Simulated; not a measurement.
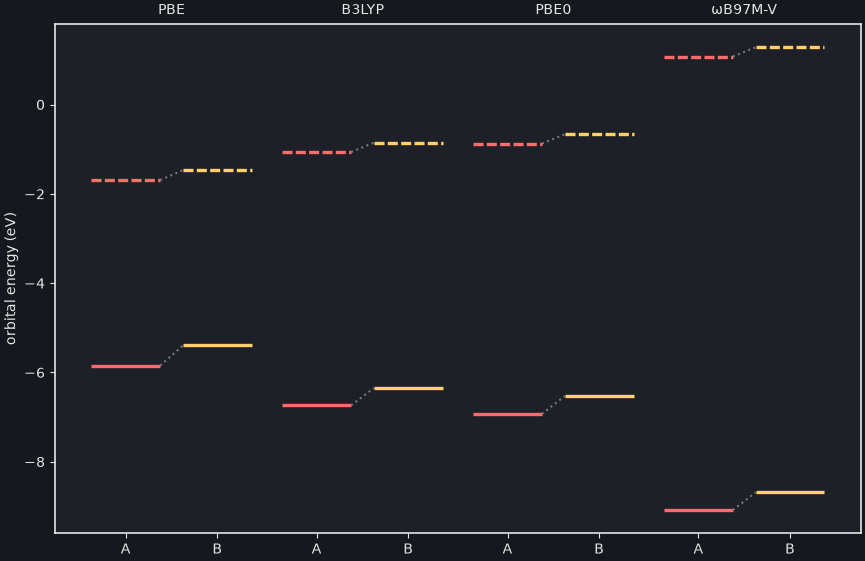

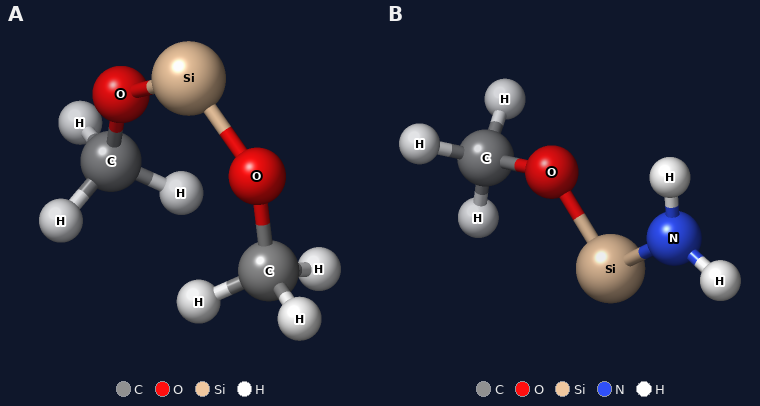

One change: A, C₂H₆O₂Si (SMILES CO[Si]OC), becomes B, CH₅NOSi (SMILES CO[Si]N). CH₃O (bound through O) on Si is replaced by NH₂. HOMO (solid) and LUMO (dashed) computed in def2-TZVPP at PBE0-D4/def2-TZVP geometries, both minima by their frequencies, gas phase. Empty levels above zero depend strongly on the basis.

Question: What does the change do to HOMO and LUMO?

Answer: PBE: the HOMO rises by 0.45 eV, the LUMO rises by 0.22 eV, and the separation goes from 4.15 to 3.93 eV. B3LYP: the HOMO rises by 0.39 eV, the LUMO rises by 0.21 eV, and the separation goes from 5.67 to 5.50 eV. PBE0: the HOMO rises by 0.40 eV, the LUMO rises by 0.21 eV, and the separation goes from 6.06 to 5.86 eV. ωB97M-V: the HOMO rises by 0.40 eV, the LUMO rises by 0.21 eV, and the separation goes from 10.16 to 9.97 eV.

Question: Do the functionals agree on the effect?

Answer: They agree on the direction for both levels; the HOMO shift lies between 0.39 and 0.45 eV and the LUMO shift between 0.21 and 0.22 eV, while the separations themselves differ by up to 6.0 eV between functionals.

Known limits of this run: one conformer of each flexible molecule.
